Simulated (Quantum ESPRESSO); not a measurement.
# Band structures of CaCl₂ and SrCl₂

CaCl₂ and SrCl₂ in single layers of one structure, both from a PBE calculation by Quantum ESPRESSO. They differ in one element alone, Ca and Sr, which stand in one column of the periodic table. Each panel has its zero at its own valence-band top.

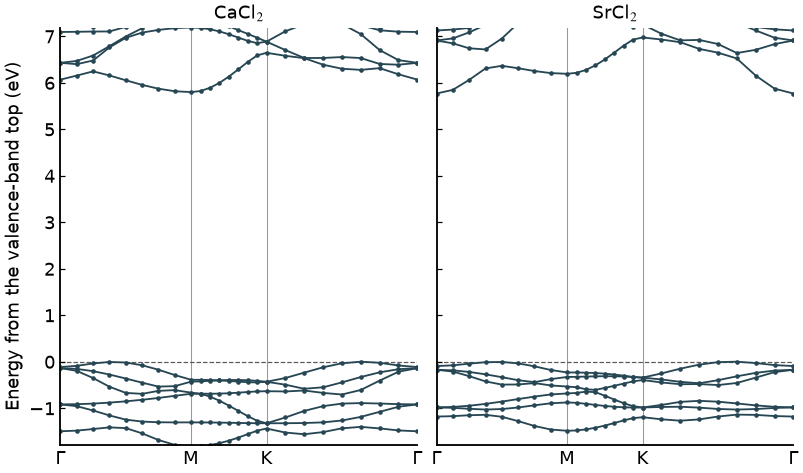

| compound | a (Å) | gap on the path (eV) | kind | valence top | conduction bottom |
| --- | --- | --- | --- | --- | --- |
| CaCl₂ | 4.13 | 5.80 | indirect | between Γ and K (about 37 % of the way from Γ) | M |
| SrCl₂ | 4.45 | 5.77 | indirect | between Γ and K (about 38 % of the way from Γ) | Γ |

From CaCl₂ to SrCl₂ the gap falls, from 5.80 to 5.77 eV. Both gaps are indirect on this path.

Wall times in the study that this comes from, which may hold more runs than are used here (Quantum ESPRESSO's pw.x, PBE, 3 atoms, cutoff 56 Ry), on shared hosts:

| run | formula | k-mesh | hardware | wall time |
| --- | --- | --- | --- | --- |
| SCF | CaCl2 | 9×9×1 | 4 MPI ranks of Arm Neoverse V2 | 13 s |
| bands at fixed density | CaCl2 | – | 4 MPI ranks of Arm Neoverse V2 | 10 s |
| SCF | SrCl2 | 9×9×1 | 4 MPI ranks of Arm Neoverse V1 | 18 s |
| bands at fixed density | SrCl2 | – | 4 MPI ranks of Arm Neoverse V1 | 16 s |

Each time is that of one step. Some steps read the files of earlier runs, which need not all be listed here.

[This study's Quantum ESPRESSO runs used version 7.5.]
